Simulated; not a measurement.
# Run report: SiSbNH$_{6}$, nudged elastic band (part 2 of 2)

SiSbNH$_{6}$; RHF/def2-SVP. The run did not end well. It belongs to a series of runs on one base structure; here: band between the two ends.

Geometry of the input (Å):
```
N  -0.7187  0.6789  -1.3109
Si 0.2255  0.6840  0.1363
Sb -0.4499  -1.4186  1.5068
H  -0.6994  -0.1003  -1.9397
H  -0.8944  1.5335  -1.8039
H  -0.1301  1.9034  0.8993
H  1.6980  0.7079  -0.0657
H  0.0101  -2.4808  0.2560
H  1.0474  -1.5542  2.3047
```

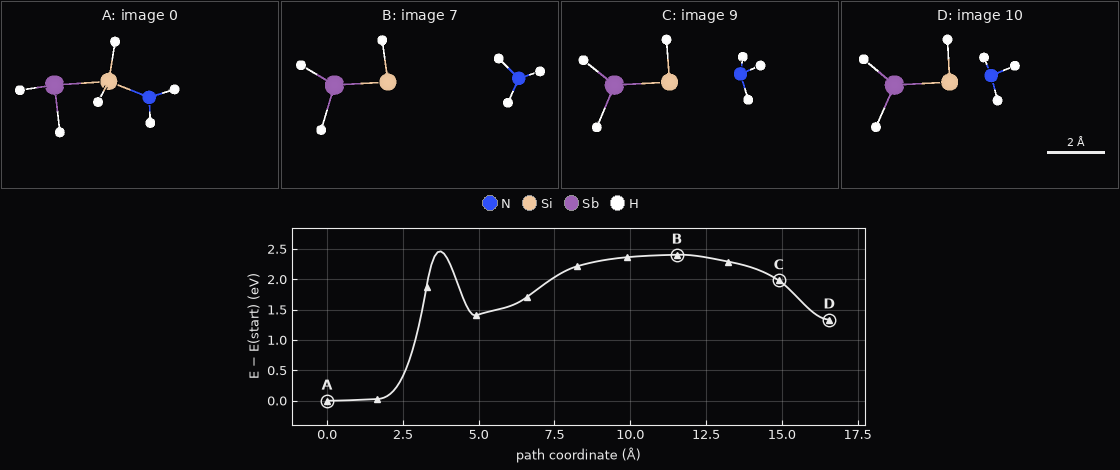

Images of the last band (counted from 0; ball-and-stick, seen at a tilt) above the energy along the path; the line is a cubic interpolation that uses the forces. The highest image is number 7, 2.405 eV above the start and 1.069 eV above the end (the climbing image); the end lies 1.337 eV above the start. The path is 16.57 Å long. The band had not converged after 60 iterations.

```
Unfinished report: {"positions_ang":[[-1.4512957851054336,1.679163515520603,-3.0143039351563465],[1.669021153966094,-0.21288237672499688,1.2707547773812575],[0.14574157370620494,-2.105613542820188,2.262684902660636],[-0.7732962240723946,0.9482531884640903,-3.142824589857761],[-1.0267974679393592,2.5381648696363532,-3.3179435357465077],[1.2261984851413565,0.7635158107540958,2.339273925454212],[-1.6236877208134046,1.7595817839058658,-2.027006684362404],[1.131753472817382,-3.401161351874802,1.7805827922059685],[0.7908605122995537,-2.015321896861022,3.831781347420948]],"unchecked":["starts","cluster_reference","orbital_swaps","neighbouring_geometries","increment"],"mean_field":{"relativity":"none","state":{"energy":{"ev":-15943.62955474403,"hartree":-585.9175791565831},"converged":true,"gradient_ev":0.000025788160290826698,"stability":{"kind":"minimum","curvature_ev":9.944177820718128},"curvature_floor_ev":0.00030000000000000003,"spin_squared":3.552713678800501e-15},"others":[],"fillings":{"estimated":0,"unestimated":0,"tried":0,"untried":0,"excluded_magnetic_sites":0},"n_dropped_functions":0,"n_trapped_functions":0,"passes":{"evaluations":3,"products":25},"factors":{"origin":"Cholesky decomposition","count":1022,"bound_ev":0.0011600891485851797},"gradient_stop_ev":0.00009,"reference_kind":"stationary","symmetry":{"irreps":["A"],"axes":[[0.9974321482309118,0.06414754930066897,-0.031846531902028324],[-0.06375481950652807,0.9978783044068046,0.013198961470160744],[0.032625644287258004,-0.011134698600276759,0.9994056162649488]],"occupied":[{"A":25},{"A":25}]},"held":{"pivots":1021,"left_out":10,"joined":1},"density_repulsion":{"missed_ev":0.000016722693158567318,"excess_ev":0.0,"most_excess_ev":0.000135,"are_drawn_again":false,"n_first_factors":1022,"energy_change_ev":0.0,"n_dropped_ends":0}},"factors":{"origin":"Cholesky decomposition","count":1022,"bound_ev":0.0011600891485851797},"n_frozen":0,"n_occupied":[25,25],"n_virtual":[63,63],"reference":{"ev":-15943.62955474403,"hartree":-585.9175791565831},"total":{"ev":-15943.62955474403,"hartree":-585.9175791565831},"forces_ev_per_angstrom":[[-0.06478499379993592,-0.03151793398382798,-0.025370483412592255],[-0.011754482304864467,0.004736786371383844,-0.010531391192213186],[0.01029841441547011,-0.007192092784832953,0.011383402217709875],[0.02086332702808334,0.007969035457200641,0.010039818117648007],[0.018701447770600694,0.006257475817690263,0.024947257082706238],[0.008242941961580454,-0.0040215997711799244,0.006227867863455127],[0.02648209268299605,0.019177781481122876,-0.012183109676867193],[0.0004271608012651332,0.0006822934535066809,-0.004276033565712352],[-0.008475908554551619,0.003908253956969803,-0.00023732743469736023]],"charge_distribution":{"dipole_moment_e_ang":[0.3260507803641913,0.14577271848185425,0.22744585625698746],"mulliken_charges_e":[-0.3036702860444809,0.26332887860105103,0.0597970168361428,0.10172673694357082,0.1028650177125372,-0.1474680826562853,0.09900452967162099,-0.08993682411737058,-0.08564698694678952],"lowdin_charges_e":[0.061248630188440956,0.19371577136087836,0.11044074278381899,-0.020322133423245514,-0.01968872078922379,-0.12655149278494116,-0.021302156736364708,-0.0931626884985457,-0.08437795210080812]},"n_threads":1,"memory_gib":1.7045454550534487,"seconds":{"hamiltonian":1.7270251380000001,"orbitals":0.0,"second_order":0.0,"solver_start":0.0,"cycles":0.0,"cycle":0.0,"perturbative":0.0,"full_ci_increment":0.0,"forces":0.0}}
this run last wrote the band of iteration 60 to [file]
Error: NEB band did not converge after 60 iterations: max|band force component| = 8.23e-2 eV/Å (threshold 5.0e-2); raise `neb.max_iterations` in a new run, which can start from the last band evaluated (`neb.initial_path`, with `crystal.atoms` and `neb.final_atoms` set to its first and last images), add images, or start from endpoints closer to local minima. Where this run's directory can be resumed (`checkpoint.write`), a resume goes on for up to `neb.max_iterations` more; to start a new run from the last band, take its images' positions from the `neb_iteration` event of iteration 60 (`data.images[].positions_ang`), in the event stream of the run that computed that iteration (not this run's, if it was resumed behind it). With `checkpoint.write`, `steps/00-neb/state/checkpoint.json` in the run directory holds the last saved band, under `neb.evaluated.images[].positions_ang` (a band under a hybrid functional on support functions is neither saved nor resumed: `neb.initial_path` says where its path is): check the last entry of `neb.iterations` there, which is earlier than 60 if that iteration was not saved or its write failed. If the band's step has no `state` directory and holds `state.next`, a write was cut short, and the file is under `state.next` instead (behind a loss of power it can be under `state.prev`)
this run wrote the band of iteration 60 to [file] as well, whether or not its events were kept: a new run's `neb.initial_path` can list its `images[].positions_ang`
a run's events are kept only if it was started with --events-out <file>, and are in that file
```

## The last band as extended XYZ (Å, eV, eV/Å)
```
9
Properties=species:S:1:pos:R:3:forces:R:3 image=0 energy=-15946.03503
N    -0.7187    0.6789   -1.3109    0.0077   0.0122  -0.0058
Si    0.2255    0.6840    0.1363    0.0074   0.0108   0.0014
Sb   -0.4499   -1.4186    1.5068   -0.0056  -0.0194   0.0150
H    -0.6994   -0.1003   -1.9397   -0.0034  -0.0020   0.0019
H    -0.8944    1.5335   -1.8039    0.0009  -0.0019   0.0012
H    -0.1301    1.9034    0.8993   -0.0056  -0.0013  -0.0040
H     1.6980    0.7079   -0.0657   -0.0029  -0.0042  -0.0052
H     0.0101   -2.4808    0.2560    0.0015   0.0011  -0.0008
H     1.0474   -1.5542    2.3047    0.0001   0.0047  -0.0038
9
Properties=species:S:1:pos:R:3:forces:R:3 image=1 energy=-15946.00829
N    -0.8419    0.8713   -1.2856   -0.0031   0.0046  -0.0061
Si    0.2861    0.5392   -0.0199   -0.0049  -0.0022   0.0035
Sb   -0.4528   -1.6616    1.1684   -0.0024   0.0016   0.0032
H    -1.1280    0.1620   -1.9315   -0.0069  -0.0010  -0.0010
H    -0.8749    1.7779   -1.7112    0.0013   0.0018  -0.0062
H     0.2188    1.6521    0.9553   -0.0045   0.0029  -0.0022
H     1.7006    0.4244   -0.4615    0.0074  -0.0139   0.0186
H     0.8798   -2.5760    0.6370    0.0022   0.0059  -0.0087
H     0.3007   -1.2356    2.6321    0.0108   0.0002  -0.0013
9
Properties=species:S:1:pos:R:3:forces:R:3 image=2 energy=-15944.15392
N    -0.8621    0.7346   -1.0623   -1.4381  -0.2312   0.5679
Si    0.5968    0.5737   -0.1242   -1.0009   0.1910  -1.0032
Sb   -0.3574   -1.6546    1.0337    0.2187  -0.0955  -0.1806
H    -0.7186    0.1871   -1.8908   -0.4435   0.1629  -0.3006
H    -0.9606    1.6964   -1.3163   -0.3186   0.2015  -0.4649
H     0.4525    1.4981    1.0306    0.6353   0.2685  -0.2529
H     1.2663    1.0768   -1.4500    1.8580  -0.7121   1.9119
H     0.8145   -2.8758    1.0699    0.2799   0.0393  -0.0267
H    -0.1429   -1.2825    2.6925    0.2092   0.1756  -0.2509
9
Properties=species:S:1:pos:R:3:forces:R:3 image=3 energy=-15944.62885
N    -0.1660    0.8915   -1.3993   -0.1456  -0.0513   0.1334
Si    1.0458    0.4631    0.3560   -0.0731   0.0541  -0.1039
Sb   -0.4567   -1.5950    1.1947    0.0287   0.0149  -0.0823
H    -0.6865    0.0907   -1.7209   -0.0038  -0.0419  -0.0145
H    -0.8411    1.6051   -1.1754   -0.0324   0.0051   0.0462
H     0.1384    1.4112    1.1208    0.0805   0.0398  -0.0244
H     0.3695    1.2314   -2.1824    0.1667  -0.0530   0.0905
H     0.7084   -2.8162    0.9706    0.0071   0.0093   0.0018
H    -0.0233   -1.3280    2.8190   -0.0282   0.0230  -0.0468
9
Properties=species:S:1:pos:R:3:forces:R:3 image=4 energy=-15944.33185
N    -0.3457    1.0405   -1.5921    0.0846  -0.0790   0.1362
Si    1.0253    0.0631    0.2217   -0.0282   0.0673  -0.1282
Sb   -0.5204   -1.6642    1.5948   -0.0389   0.0599  -0.1190
H    -0.2819    0.4420   -2.4022    0.0254  -0.0647   0.1291
H    -1.3043    1.3556   -1.5438    0.0503  -0.1401   0.2383
H     0.5727    1.1922    1.1252   -0.0454   0.0660  -0.1410
H     0.2052    1.8567   -1.8143    0.0206  -0.0581   0.0926
H     0.4601   -3.0351    1.3322   -0.0236   0.0617  -0.0867
H     0.2776   -1.2972    3.0614   -0.0449   0.0870  -0.1214
9
Properties=species:S:1:pos:R:3:forces:R:3 image=5 energy=-15943.82211
N    -0.6162    1.3191   -2.0815    0.0362  -0.0110   0.0396
Si    1.1188   -0.1398    0.6563   -0.0071   0.0093  -0.0384
Sb   -0.3704   -1.8664    1.9961   -0.0098   0.0120  -0.0302
H    -0.3881    0.6613   -2.8085    0.0070  -0.0128   0.0360
H    -1.4744    1.7677   -2.3582   -0.0096  -0.0517   0.0855
H     0.7079    0.9801    1.5897   -0.0233   0.0146  -0.0499
H     0.0967    2.0286   -2.1059    0.0270  -0.0034   0.0073
H     0.5810   -3.2278    1.6262   -0.0034   0.0139  -0.0187
H     0.4332   -1.5689    3.4689   -0.0170   0.0290  -0.0312
9
Properties=species:S:1:pos:R:3:forces:R:3 image=6 energy=-15943.67077
N    -1.0610    1.5347   -2.5813    0.0114  -0.0080   0.0178
Si    1.2182   -0.1865    1.0403   -0.0146   0.0045  -0.0085
Sb   -0.1213   -2.0532    2.3117   -0.0028  -0.0010   0.0001
H    -0.5888    0.8383   -3.1326    0.0003   0.0000   0.0017
H    -1.4976    2.1700   -3.2274   -0.0267  -0.0126   0.0051
H     0.9394    0.8237    2.1326   -0.0099   0.0007  -0.0082
H    -0.3474    2.0566   -2.1027    0.0381   0.0126  -0.0012
H     0.8275   -3.3516    1.7639   -0.0008   0.0019  -0.0031
H     0.7194   -1.8783    3.7785    0.0048   0.0019  -0.0038
9
Properties=species:S:1:pos:R:3:forces:R:3 image=7 energy=-15943.62955
N    -1.4513    1.6792   -3.0143   -0.0648  -0.0315  -0.0254
Si    1.6690   -0.2129    1.2708   -0.0118   0.0047  -0.0105
Sb    0.1457   -2.1056    2.2627    0.0103  -0.0072   0.0114
H    -0.7733    0.9483   -3.1428    0.0209   0.0080   0.0100
H    -1.0268    2.5382   -3.3179    0.0187   0.0063   0.0249
H     1.2262    0.7635    2.3393    0.0082  -0.0040   0.0062
H    -1.6237    1.7596   -2.0270    0.0265   0.0192  -0.0122
H     1.1318   -3.4012    1.7806    0.0004   0.0007  -0.0043
H     0.7909   -2.0153    3.8318   -0.0085   0.0039  -0.0002
9
Properties=species:S:1:pos:R:3:forces:R:3 image=8 energy=-15943.74200
N    -0.9767    1.4591   -2.1756    0.0369  -0.0137   0.0484
Si    1.5516   -0.0911    0.8066   -0.0133   0.0093  -0.0288
Sb    0.0996   -1.9802    1.9393   -0.0065   0.0080  -0.0168
H    -0.9376    0.7637   -2.9014   -0.0040  -0.0130   0.0124
H    -0.6852    2.3271   -2.5934    0.0288  -0.0158   0.0421
H     1.0674    0.9280    1.8162   -0.0139   0.0111  -0.0292
H    -1.9452    1.5692   -1.9278   -0.0170  -0.0134   0.0007
H     1.1391   -3.2632    1.5336   -0.0022   0.0097  -0.0107
H     0.7755   -1.7590    3.4854   -0.0088   0.0178  -0.0180
9
Properties=species:S:1:pos:R:3:forces:R:3 image=9 energy=-15944.05271
N    -0.7666    1.1949   -1.6449    0.0503  -0.0629   0.0936
Si    1.2571    0.0496    0.2547   -0.0685   0.0447  -0.1007
Sb   -0.0699   -1.8239    1.6160   -0.0373   0.0340  -0.0641
H    -0.8117    0.5842   -2.4455    0.0454  -0.0485   0.0864
H    -0.3733    2.0608   -1.9802    0.0691  -0.0651   0.1190
H     0.8561    1.0976    1.2730   -0.0663   0.0462  -0.1039
H    -1.7196    1.3984   -1.3883    0.0498  -0.0536   0.0919
H     0.9787   -3.1049    1.2143   -0.0192   0.0428  -0.0484
H     0.7378   -1.5030    3.0838   -0.0233   0.0624  -0.0738
9
Properties=species:S:1:pos:R:3:forces:R:3 image=10 energy=-15944.69809
N    -0.5196    0.9184   -1.2146    0.0012   0.0140  -0.0079
Si    1.1692    0.2833   -0.1311   -0.0207  -0.0049   0.0134
Sb   -0.2485   -1.5446    1.2081    0.0109   0.0042  -0.0062
H    -0.7177    0.2868   -1.9751   -0.0005  -0.0052   0.0004
H    -0.3211    1.8199   -1.6211   -0.0013  -0.0035   0.0006
H     0.8412    1.3563    0.8885    0.0077   0.0001  -0.0039
H    -1.3589    1.0062   -0.6624    0.0048  -0.0032   0.0015
H     0.7013   -2.8951    0.8039   -0.0006   0.0009  -0.0003
H     0.5425   -1.2775    2.6868   -0.0015  -0.0024   0.0023
```

## Outcome

| quantity | value |
| --- | --- |
| outcome | not converged |
| highest image above the start (band not converged) | 2.405 eV |
| highest image above the end | 1.069 eV |
| wall time | 16 min |
| peak memory | 0.19 GiB |

The run did not converge: “NEB band did not converge after 60 iterations: max|band force component| = 8.23e-2 eV/Å (threshold 5.0e-2); raise `neb.max_iterations` in a new run, which can start from the last band evaluated (`neb.initial_path`, with `crystal.atoms` and `neb.final_atoms` set to its first and last images), add images, or start from endpoints closer to local minima …” Its last values aren't those of a finished run.

Hardware used: one thread of Arm Neoverse V1. The host was shared, and the program was a development build.
